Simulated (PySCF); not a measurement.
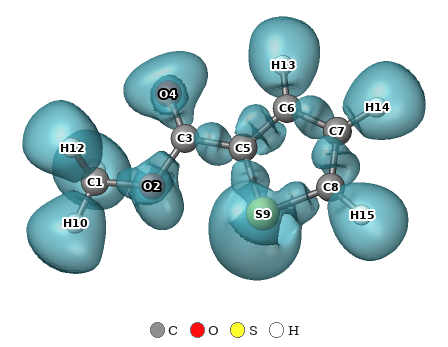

The picture shows: C$_{6}$H$_{6}$O$_{2}$S (SMILES COC(=O)c1cccs1). Isosurface of the ELF at 0.75 (cyan), seen at a tilt. Core shells and regions of very low density are left out.

Geometry: GFN2-xTB.

These are results of PySCF 2.14.0, KT3/pcSseg-1, SCF density, in a water solvent model, non-relativistic, not measurements.

Input

```
{"job": {"xc": "KT3", "basis": "pcSseg-1", "solvent": "water", "kind": "nmr", "pop": true}, "charge": 0, "multiplicity": 1}
C     -2.998702    -0.481255    -0.543629
O     -1.584882    -0.584332    -0.503029
C     -0.951617     0.317329     0.267272
O     -1.517567     1.175074     0.900648
C      0.493513     0.124689     0.237980
C      1.436491     0.861933     0.906525
C      2.744851     0.412130     0.662641
C      2.776628    -0.654905    -0.184189
S      1.215972    -1.134892    -0.702066
H     -3.341491    -1.274384    -1.202798
H     -3.296905     0.495927    -0.929275
H     -3.417068    -0.604681     0.457483
H      1.177472     1.688926     1.542018
H      3.622969     0.857525     1.094005
H      3.635923    -1.191095    -0.535925
```

Command:

```sh
OMP_NUM_THREADS=1 python ens_run.py task.json out
```

> Where are the electrons localised?

The surface consists of four regions between bonded C–C atoms (shared pairs), six regions around hydrogen nuclei, two regions on O in which the atom's valence shell and bonds are merged and one region on S in which the atom's valence shell and bonds are merged.

Values along some short contacts:
C–O (1.21 Å): the ELF peaks at about 0.85 between the atoms (a short, multiple covalent bond). C–C (1.36 Å): the ELF peaks at about 0.95 between the atoms, as expected for localised, covalent bonding.

The KT3/pcSseg-1 NMR shielding run behind this (15 atoms in its input) needed 98 s on one thread of Intel Xeon at 2.5 GHz, with a peak memory of 0.78 GiB. The host was shared, so the time is rough.
